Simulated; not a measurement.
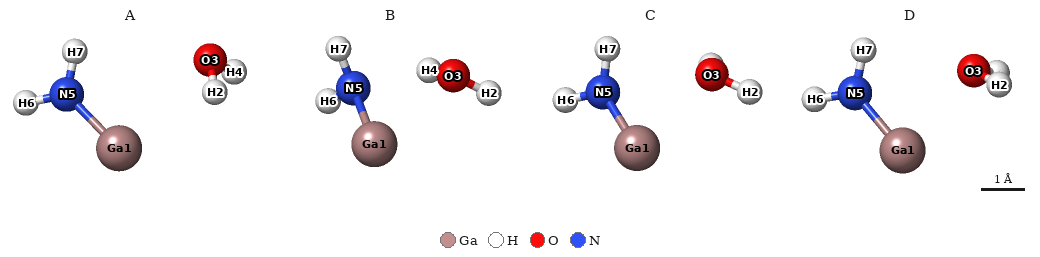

4 geometries from one relaxation of GaNH₄O, in shuffled order. A ball-and-stick model, seen at a tilt.

The run was meant to prepare an end point of a later path (reaction) calculation, from a guessed geometry; whether the relaxed structure still is that end point isn't judged here.

The calculation used an electronic-structure code, RKS B3LYP/def2-SVP. Settings: no spin polarisation; force threshold 0.03 eV/Å; at most 50 steps.

Order the frames from highest to lowest energy.

Answer. A, D, C, B. They are steps 0, 11, 22, 33, at +17.1 kJ/mol, +7.99 kJ/mol, +6.07 kJ/mol relative to the last. After 26 accepted moves (33 points after the start) the energy has fallen by 17.1 kJ/mol. The largest force component goes from 0.75 to 0.016 eV/Å. The line search rejected the trial steps at points 1, 8, 10, 14, 18, 25, 29 of the run, counted from 0. The forces were under the threshold at step 11 (counted from 0), but the run went on from there. H4 moves most after the best rigid fit: 1.52 Å. By element the largest moves are H 1.52 Å, Ga 0.74 Å, N 0.64 Å, O 0.55 Å. Near-neighbour distances that change, for instance: Ga1–O3 2.983 → 2.452 Å, Ga1–N5 1.873 → 1.968 Å, O3–H4 0.969 → 0.993 Å, H2–O3 0.985 → 0.968 Å. Among the angles between lasting bonds that change: Ga1–N5–H6 125.8° → 118.9°, Ga1–N5–H7 124.4° → 119.0°, H2–O3–H4 102.6° → 106.4°. Cost: 46 s on 2 threads of Arm Neoverse V2, on a shared host, peak memory 0.15 GiB.

Limits of the set-up: the start holds two separate molecules, 2.8 Å apart at their closest, whose relative position is a soft coordinate and is computed without a dispersion correction.
